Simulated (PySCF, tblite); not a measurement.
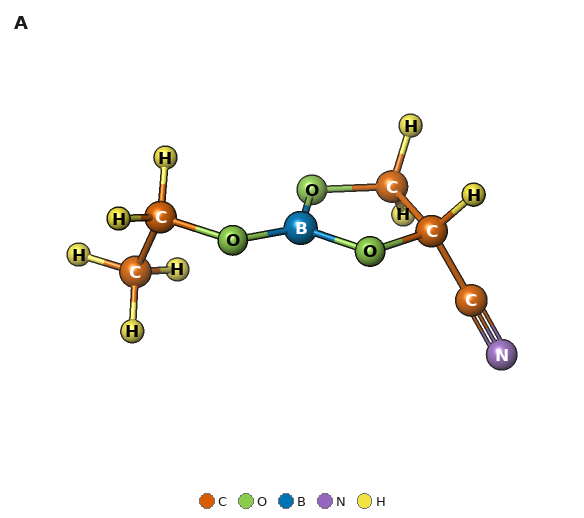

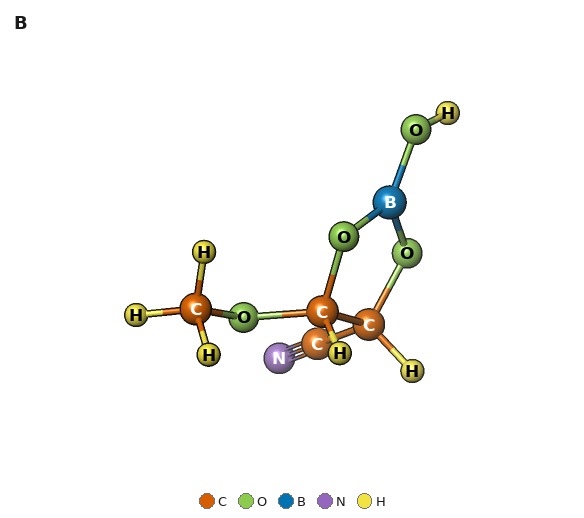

Two related species, optimised with GFN2-xTB; properties computed with PySCF 2.14.0. Both: charge 0, singlet.

> Identify both.

A is C5H8BNO3 (CCOB1OC[C@H](C#N)O1), B is C4H6BNO4 (CO[C@@H]1OB(O)O[C@@H]1C#N).

Compare them. With PBE0/pcSseg-1: dipole moment (D), HOMO–LUMO gap (eV), HOMO energy (Kohn–Sham orbital) (eV), shielding of B (ppm), Hirshfeld charge of B (e), IAO charge of B (e). With GFN2-xTB: mean B–O length (Å).

```
                            quantity      A      B
                   dipole moment (D)   4.19   3.52
                  HOMO–LUMO gap (eV)   8.69   8.65
HOMO energy (Kohn–Sham orbital) (eV)  −8.77  −8.57
                shielding of B (ppm)   78.6   78.5
           Hirshfeld charge of B (e)   0.29   0.29
                 IAO charge of B (e)   0.60   0.62
                 mean B–O length (Å)  1.366  1.363
```

Each is one conformer, and GFN2-xTB frequency runs at these geometries show minima.

The geometry is semi-empirical. Around B such bond lengths and angles can be off by a tenth of an ångström or more and by several degrees, and values that hang on the shape move with them.

Wall time of the runs with 16 to 18 atoms in the input: PBE0/pcSseg-1 NMR shielding in PySCF (2 runs), 71 to 75 s each. They ran on one thread of Arm Neoverse N1. The times give a sense of scale. The hosts were shared with other jobs, which can slow a run.
